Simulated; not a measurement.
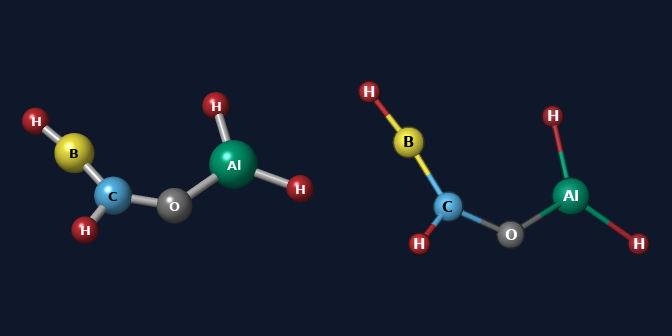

Both panels show the same species.

The computed structure is the end point of a PBE0-D4/def2-TZVP optimisation. No frequency run is at hand to confirm it as a minimum.

Identify the structure.

Formula CH4AlBO. The point group is Cs. All atoms lie on one plane. Coordination, clear cases only: 1 C trigonal planar; 1 O bent; 1 Al trigonal planar.

Run time: the PBE0-D4/def2-TZVP run behind this (8 atoms in its input) needed 47 s of wall time on 2 threads of Arm Neoverse V2. The host was shared, so the time is rough. The program was a development build.
